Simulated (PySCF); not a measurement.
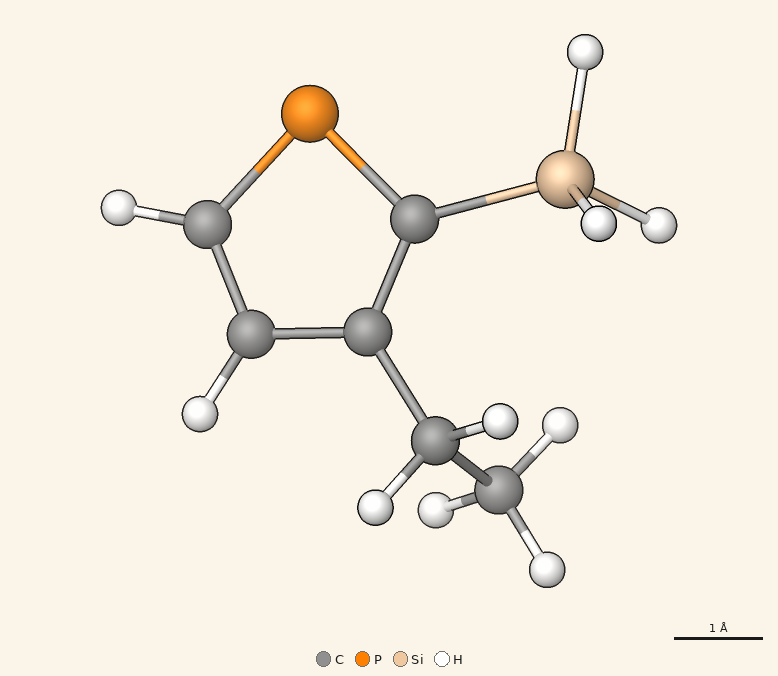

Every bond is drawn as one stick, whatever its order.

Charge −1, singlet. The computed structure is the end point of a GFN2-xTB optimisation. No frequency run is at hand to confirm it as a minimum.

Description:

The species is C₆H₁₀PSi⁻. SMILES: `CCc1cc[p-]c1[SiH3]`. Independent rings (smallest set): 1 of 5 members, 1 of them aromatic. Among its groups: Si–H bond. This geometry has C1 symmetry. Coordination: 2 C tetrahedral; 4 C trigonal planar; 1 P bent; 1 Si tetrahedral.

Timing: the TDDFT PBE0/def2-SVPD run behind this (18 atoms in its input) took 42 s (wall time) on one thread of Intel Xeon 6975P-C, with a peak memory of 0.96 GiB. The host was shared with other jobs, which can slow a run.
